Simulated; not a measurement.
## Ag(111): dipole of the cell against applied field, fitted and tested on a withheld row

System: Ag(111), 5 Ag in the cell. Cell as run: a = 2.892, b = 2.892, c = 27.445 Å, angles 90.0, 90.0, 60.0°, 5 atoms. From the study “How Ag(111) screens a field”.

Method: plane-wave DFT, PBE, built-in PAW; screening of a field by a metal slab. The program's warnings: xc potential rough in thin density. The atoms are held at bulk positions with the tabulated experimental lattice constant.

Results; the value marked ? is withheld:

```csv
applied field (V/Å),dipole of the cell (e·Å)
-0.2,-0.1022
-0.1,?
-0.05,-0.0255
0,0.0000
0.05,0.0255
0.1,0.0511
0.2,0.1022
0.4,0.2046
```

Q: Fit the rows given and predict the dipole of the cell at applied field = -0.1 V/Å.

**Law.** In a weak field the induced dipole is proportional to the field, so the points should lie on a straight line whose intercept is the permanent dipole. In symbols, p = c0 + c1 F, with dipole of the cell in e·Å.

**Fit.** Least squares on 7 rows: the means are 0.0714286 for F and 0.0365286 for the value; the sums about the means are Sxx = 0.219286 and Sxy = 0.112116. So c1 = Sxy/Sxx = 0.511277 and c0 = 0.0365286 − c1 × 0.0714286 = 8.7948e-6.

```csv
applied field (V/Å),computed,fit,computed − fit
-0.2,-0.1022,-0.10225,0.00005
-0.05,-0.0255,-0.02556,0.00006
0,0.0000,0.00001,-0.00001
0.05,0.0255,0.02557,-0.00007
0.1,0.0511,0.05114,-0.00004
0.2,0.1022,0.10226,-0.00006
0.4,0.2046,0.20452,0.00008
```

The slope, 0.511 e Å²/V, is the response of the cell; times 14.40 eV Å it is a polarisability volume α of 7.36 Å³. Over the cell's area of 7.243 Å², 4πα/A = 12.8 Å, which in a slab model is d (1 − 1/ε).

**Prediction.** At applied field = -0.1 V/Å the law predicts -0.05112 e·Å. The computed value is -0.0511 e·Å, within one unit of its last digit of the prediction. The row lies between fitted rows, so this is an interpolation. The miss is of the size of the rounding of the printed values.

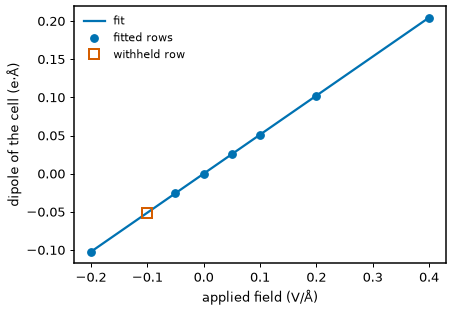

The rows, the fitted law and the withheld row.

Wall times in the study that this comes from, which may hold more runs than are used here (SCF, PBE, Ag, 5 atoms, k-mesh 24×24×1, cutoff 420 eV): 8 runs, 38 to 44 s each, on 4 threads of Arm Neoverse N1, shared host.

[Logs are printed without paths, hosts, clocks, repeated set-up lines and the standing remarks that a program may print on its own settings, such as how far it seeks lower states.]

[Hosts, paths, dates, database ids (printed as entryN), source tags and the programs' standing remarks are cut or masked in the printed files.]

[Maps of the electrostatic potential energy from the program leave out the sawtooth potential of an applied field or a dipole correction, so their vacuum need not be flat; planar profiles and work functions include it.]
